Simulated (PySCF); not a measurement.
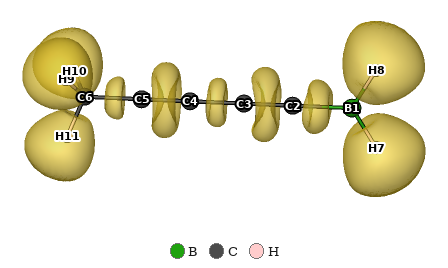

C5H5B. Isosurface of the ELF at 0.8 (yellow), seen at a tilt. Only the valence region is drawn (cores and ρ < 0.01 e/Å³ removed).

Geometry: PBE0-D3(BJ)/def2-SVP.

Method: PySCF 2.14.0, PBE0/pcSseg-1, SCF density, gas phase, non-relativistic.

```yaml
atoms:
  - { symbol: B, position_ang: [-2.7959, 0.5991, 2.4961] }
  - { symbol: C, position_ang: [-1.6598, 0.3588, 1.5503] }
  - { symbol: C, position_ang: [-0.7268, 0.1579, 0.7706] }
  - { symbol: C, position_ang: [0.3049, -0.0620, -0.0909] }
  - { symbol: C, position_ang: [1.2298, -0.2583, -0.8634] }
  - { symbol: C, position_ang: [2.3227, -0.4943, -1.7812] }
  - { symbol: H, position_ang: [-2.9798, 1.7007, 2.9570] }
  - { symbol: H, position_ang: [-3.5307, -0.3106, 2.7994] }
  - { symbol: H, position_ang: [2.8503, -1.4289, -1.5330] }
  - { symbol: H, position_ang: [1.9443, -0.5879, -2.8117] }
  - { symbol: H, position_ang: [3.0518, 0.3309, -1.7604] }
```

What do the ELF domains correspond to?

Answer. At this value the surface marks out one region between bonded B–C atoms (shared pairs), four regions between bonded C–C atoms (shared pairs) and five regions around hydrogen nuclei. Along the contacts the grid gives the following. C–C (1.22 Å): the ELF peaks at about 0.85 between the atoms (a multiple bond). C–B (1.50 Å): the ELF peaks at about 0.95 between the atoms (localised, covalent bonding).

The PBE0/pcSseg-1 NMR shielding run behind this (11 atoms in its input) took 14 s on one thread of Arm Neoverse V2, with a peak memory of 0.61 GiB. The host was shared with other jobs.
